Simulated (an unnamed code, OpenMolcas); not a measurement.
# Exact exchange and the HOMO–LUMO gap of C4H6 (cyclobutene)

C4H6 has 10 atoms, charge 0, and is taken as a singlet. SMILES: `C1=CCC1`. Geometry: relaxed at PBE0-D4/def2-TZVP.

The HOMO–LUMO gap y, in eV, basis def2-SVP; a is the functional's share of exact exchange. Programs: unnamed code, OpenMolcas 26.06.

| functional | program | a | y (eV) |
| --- | --- | --- | --- |
| TPSS | OpenMolcas | 0 | 5.81 |
| r2SCAN | unnamed code | 0 | 6.00 |
| B3LYP | unnamed code | 0.2 | ? |
| PBE0 | unnamed code | 0.25 | 7.80 |
| r2SCAN0 | unnamed code | 0.25 | 8.05 |
| BHLYP | unnamed code | 0.5 | 9.98 |

Fit y = c + s·a to the known rows and predict B3LYP.


1. Means of the 5 rows: a = 0.2000, y = 7.528.
2. Σ(Δa)² = 0.175, Σ(Δa·Δy) = 1.4245, so the slope is 1.4245/0.175 = 8.14.
3. Intercept: 7.528 − (8.14) × 0.2000 = 5.900. The largest residual of the fit is 0.14.
4. B3LYP: 5.900 + (8.14) × 0.2 = 7.53 eV.

The run gave 7.33 eV, so the prediction is off by +0.20 eV, about the scatter of the fit. Exact exchange lowers occupied levels and raises empty ones. The rows mix families of semi-local functionals, which the line can't see.

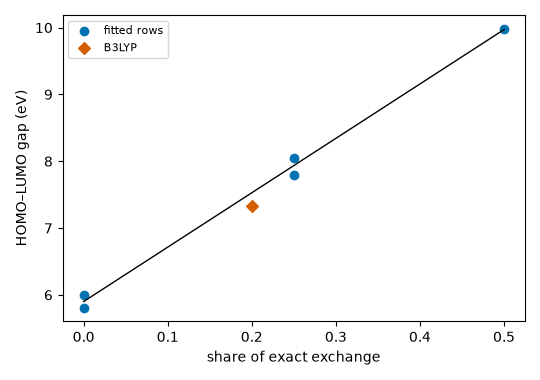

The fitted line, with the withheld row.

Wall-clock times with 10 atoms in the input: unnamed code (5 runs), 6.3 to 11 s each. They ran on one thread of Arm Neoverse V1. The hosts were shared, and the unnamed code was a development build.
